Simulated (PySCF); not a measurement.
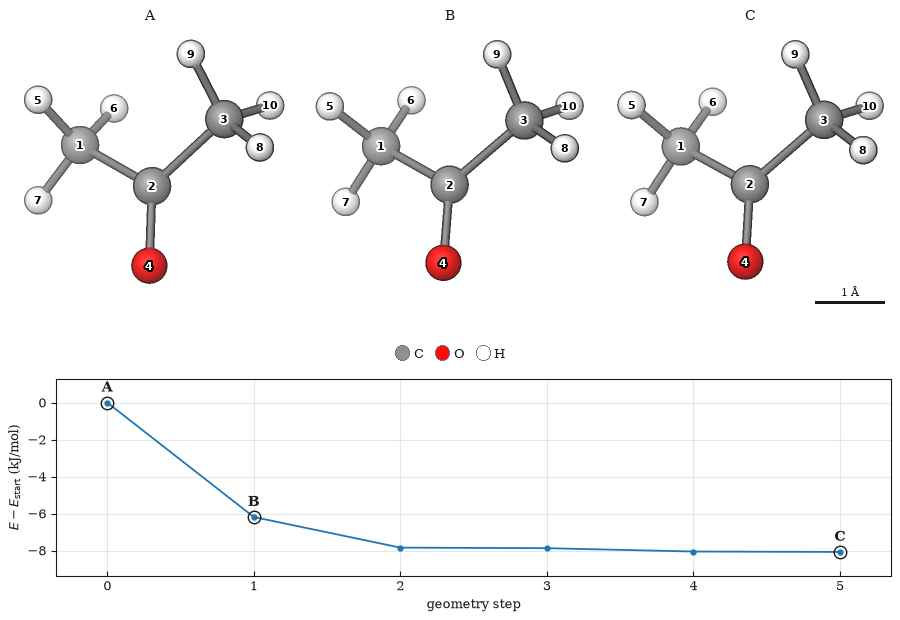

Frames of a relaxation of C$_{3}$H$_{6}$O, marked on the history of the run. Style: ball-and-stick. Shown from a free direction.

The start comes from GFN2-xTB. Its atoms were then displaced at random by about 0.01 Å.

Theory: PBE0-D3(BJ)/def2-TZVP geometry optimisation, gas phase in PySCF 2.14.0, density-fitted response routines. 

What happens along the run?

Answer. The atom that moves furthest after the best rigid fit is O4 (0.13 Å). Largest moves by element: O 0.13 Å, H 0.13 Å, C 0.05 Å. Among the contacts that change: C1–C2 1.542 → 1.507 Å, C1–H6 1.064 → 1.092 Å, C1–H5 1.068 → 1.095 Å, C3–H9 1.111 → 1.093 Å. Among the angles between lasting bonds that change: H5–C1–H6 110.2° → 107.1°, C2–C1–H6 108.9° → 111.7°, C3–C2–O4 124.2° → 121.9°. Over 5 geometry steps the energy falls by 8.08 kJ/mol. From step 0 to 1: H5 moves most (0.16 Å), energy −6.19 kJ/mol. From step 1 to 5: H8 moves most (0.04 Å), energy −1.89 kJ/mol.

Run time: the PBE0-D3(BJ)/def2-TZVP geometry optimisation behind this (10 atoms in its input) took 49 s of wall time on one thread of Intel Xeon Platinum 8375C, with a peak memory of 0.69 GiB. The host was shared, so the time is rough.
